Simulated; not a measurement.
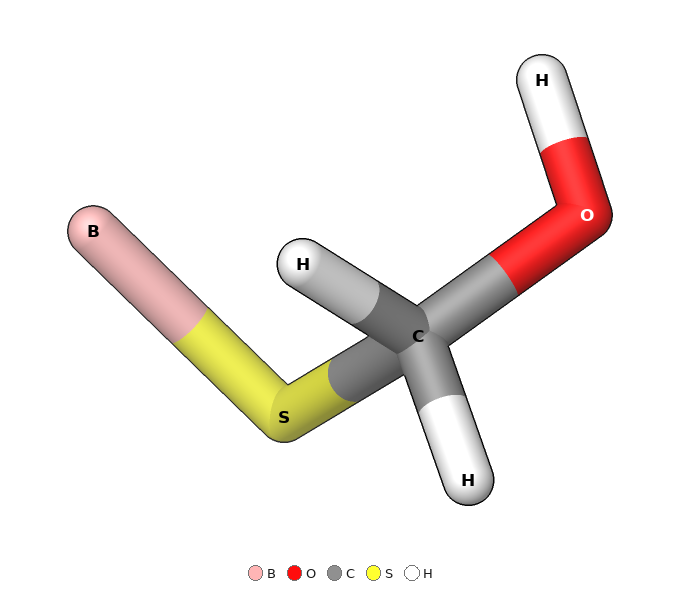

The computed structure is the end point of a PBE0-D4/def2-TZVP optimisation. No frequency run is at hand to confirm it as a minimum. Level of theory: RKS PBE0-D4/def2-TZVPP.

Estimate the HOMO energy (Kohn–Sham orbital).

−6.62 eV.

What is the LUMO energy (Kohn–Sham orbital)?

−1.98 eV.

What is the dispersion correction?

−11.9 kJ/mol.

The PBE0-D4/def2-TZVPP run behind this (7 atoms in its input) needed 2.7 s of wall time on 2 threads of Arm Neoverse V2. The host was shared, and the program was a development build.
